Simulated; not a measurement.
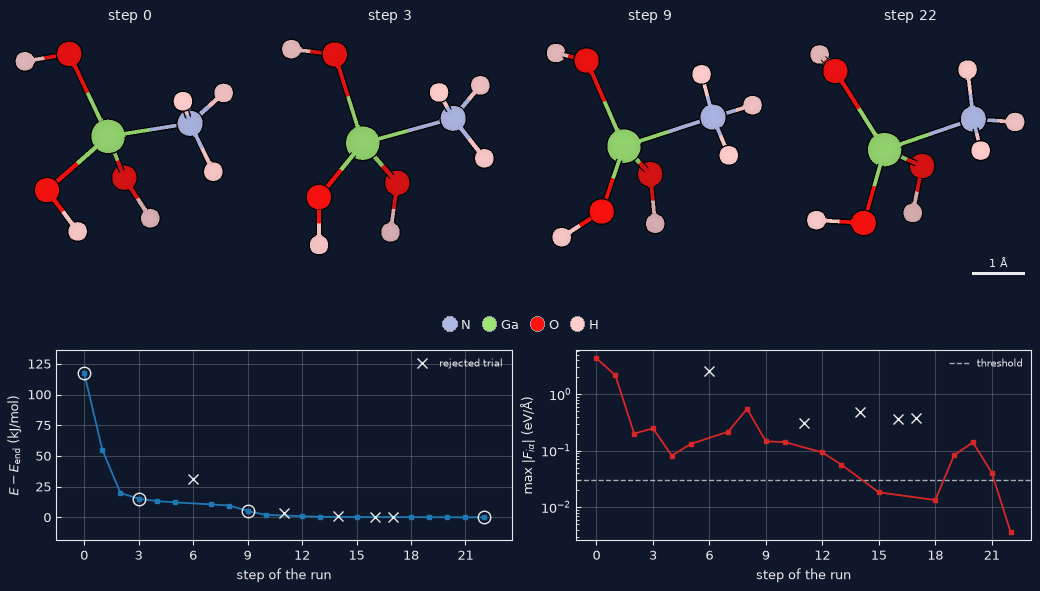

Frames of a relaxation of GaNH6O3 (coarse preliminary run), marked on the history of the run. A ball-and-stick model, seen at a tilt.

The start comes from a force field.

The calculation used RKS PBE-D4/def2-SVP.

Input file:
```yaml
crystal:
  periodic: [false, false, false]
  atoms:
    - {symbol: N, position_ang: [-1.223500, 0.491600, 0.534200]}
    - {symbol: Ga, position_ang: [0.439300, -0.163400, 0.046400]}
    - {symbol: O, position_ang: [1.451200, -0.288400, 1.532500]}
    - {symbol: O, position_ang: [1.318400, 0.970700, -1.160800]}
    - {symbol: O, position_ang: [0.243600, -1.825500, -0.718400]}
    - {symbol: H, position_ang: [-1.164200, 1.498900, 0.948900]}
    - {symbol: H, position_ang: [-1.708100, -0.096400, 1.214000]}
    - {symbol: H, position_ang: [-1.833200, 0.630200, -0.335800]}
    - {symbol: H, position_ang: [2.349000, -0.637300, 1.262300]}
    - {symbol: H, position_ang: [0.592600, 1.039500, -1.873200]}
    - {symbol: H, position_ang: [-0.399800, -1.677000, -1.429500]}
basis:
  gaussian: {orbitals: def2-SVP}
hamiltonian: {xc: pbe, dispersion: d4}
relax: {f_tol: 0.03, max_steps: 200}
```

Run as
```bash
dft run in.yaml --threads 4 --pin off --events-out ev --progress --plain --max-ram 10444MiB
```

> Describe the path.

O4 moves most after the best rigid fit: 0.96 Å. Largest moves by element: O 0.96 Å, H 0.86 Å, Ga 0.27 Å, N 0.13 Å. Among the contacts that change: N1–Ga2 1.853 → 2.101 Å, N1–H6 1.091 → 1.028 Å, O4–H10 1.019 → 0.974 Å, Ga2–O4 1.875 → 1.830 Å. Bond angles that change, for instance: N1–Ga2–O4 112.1° → 97.2°, Ga2–O4–H10 99.0° → 110.1°, N1–Ga2–O5 109.5° → 98.9°. Among other motions, groups turn about N1–Ga2 by about 60°. Over 17 accepted moves (22 points after the start) the energy falls by 117.6 kJ/mol. Largest force component: 4.3 eV/Å at the start, 0.0037 eV/Å at the end. The line search rejected the trial steps at points 6, 11, 14, 16, 17 of the run, counted from 0. The forces were under the threshold at step 15 (counted from 0), but the run went on from there. Cost: 20 s on 4 threads of Intel Xeon 6975P-C, with other jobs on the host. From step 0 to 3: H10 moves most (0.52 Å), energy −102.4 kJ/mol. From step 3 to 9: O4 moves most (0.53 Å), energy −10.0 kJ/mol. From step 9 to 22: H10 moves most (0.51 Å), energy −5.22 kJ/mol.

```
step  E − E(0), kJ/mol  largest force component, eV/Å      note
   0              0.00                         4.3445          
   1            -62.57                         2.1939          
   2            -97.82                         0.2016          
   3           -102.36                         0.2492          
   4           -104.38                         0.0821          
   5           -105.41                         0.1316          
   6            -86.54                         2.6225  rejected
   7           -107.07                         0.2180          
   8           -107.99                         0.5548          
   9           -112.40                         0.1465          
  10           -115.59                         0.1427          
  11           -114.36                         0.3083  rejected
  12           -116.64                         0.0936          
  13           -117.18                         0.0570          
  14           -116.41                         0.4826  rejected
  15           -117.38                         0.0183          
  16           -117.34                         0.3674  rejected
  17           -117.29                         0.3740  rejected
  18           -117.42                         0.0134          
  19           -117.49                         0.0835          
  20           -117.54                         0.1410          
  21           -117.59                         0.0409          
  22           -117.62                         0.0037
```
